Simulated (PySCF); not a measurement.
Frequency calculation of SiF2

SiF2, computed with RKS PBE0-D4/def2-TZVP, density fitting (PySCF 2.14.0).

The geometry comes from this level: PBE0-D4/def2-TZVP.

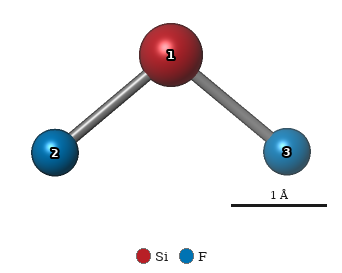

Fig. 1: The structure as given in the input (ball-and-stick view, seen on its broad side; atoms are numbered from 1 in the order of the input).

**Input**
```python
import json, numpy as np
from pyscf import gto, scf, dft, mp, cc
EV, BOHR = 27.211386245988, 0.529177210903
mol = gto.M(atom="""
Si 0.843030 0.220312 -1.257683
F 1.048531 1.436669 -0.236463
F 1.626116 -0.946250 -0.489144
""", basis="def2-tzvp", charge=0, spin=0, max_memory=7225, verbose=0)
def mean_field(mol, dm=None):
    mf = dft.RKS(mol, xc="pbe0").density_fit()
    mf.conv_tol = 1e-9; mf.grids.level = 4
    mf.kernel(dm0=dm)
    if not mf.converged: mf = mf.newton().run(mf.mo_coeff, mf.mo_occ)
    assert mf.converged
    return mf
def d4(mol):
    from pyscf.dispersion.dftd4 import DFTD4Dispersion
    real = gto.M(atom=[(mol.atom_pure_symbol(i), mol.atom_coord(i)) for i in range(3)], unit='B', charge=mol.charge, spin=None, basis='def2-svp', verbose=0)
    r = DFTD4Dispersion(real, xc="pbe0", atm=True).get_dispersion(grad=True); return r["energy"], r["gradient"]
def energy_and_gradient(mol, dm=None):
    mf = mean_field(mol, dm); e, g = d4(mol)
    return mf, (mf.e_tot + e) * EV, (mf.nuc_grad_method().kernel()[:3] + g) * EV / BOHR
out = {}
from pyscf.hessian import thermo
mf = mean_field(mol); n = mol.natm; h = mf.Hessian().kernel(); x0 = mol.atom_coords()
for i in range(n):
    for a in range(3):
        g = []
        for s in (1, -1):
            x = x0.copy(); x[i, a] += s * 0.005; g.append(d4(mol.set_geom_(x, unit='B', inplace=False))[1])
        h[i, :, a, :] += (g[0] - g[1]) / 0.01
for i in range(n): h[i, i] -= h[i].sum(0)  # translational sum rule: the analytic Hessian lacks the grid's response
w = thermo.harmonic_analysis(mol, h, imaginary_freq=False)['freq_wavenumber']; r = w[w > 0] * 1.239842e-4; T = [298.15, 498.15, 698.15, 898.15]
print("Vibrations: " + " ".join(f"{a:.2f}" for a in w) + f" cm⁻¹, zero-point energy {r.sum() / 2:.6f} eV")
A = [r.sum() / 2 + 8.617333e-5 * t * np.log(1 - np.exp(-r / 8.617333e-5 / t)).sum() for t in T]
out.update(energy=(mf.e_tot + d4(mol)[0]) * EV, converged=True, hessian=(h.transpose(0, 2, 1, 3).reshape(3 * n, -1) * EV / BOHR**2).round(5).tolist(), temperatures=T, free_energy=A)
out['s2'] = mf.spin_square()[0]; out['nelec'] = mol.nelec
print(f"Total energy {out['energy']:.6f} eV, <S^2> {out['s2']:.4f}")
json.dump(out, open("out.json", "w"), default=float)
```

Hardware: 4 threads of AMD EPYC, 23 GiB of memory available, shared host.

Command:
```bash
OMP_NUM_THREADS=4 python run.py
```

**Log**
```
Vibrations: 339.34 855.41 870.32 cm⁻¹, zero-point energy 0.128018 eV
Total energy -13308.035312 eV, <S^2> 0.0000
```

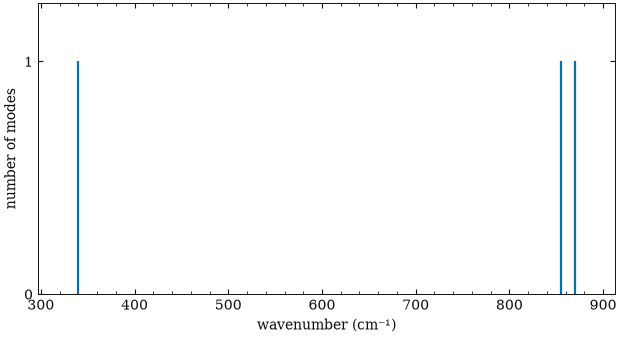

Fig. 2: Harmonic vibrational wavenumbers from the force constants; neighbouring modes closer than 3 cm⁻¹ are counted in one stick. 3 modes from 339 to 870 cm⁻¹, none imaginary.

**Results in brief**

- outcome: converged
- total energy: −13308.0353 eV
- wall time: 15 s (CPU time 48 s)
- peak memory: 1.4 GiB
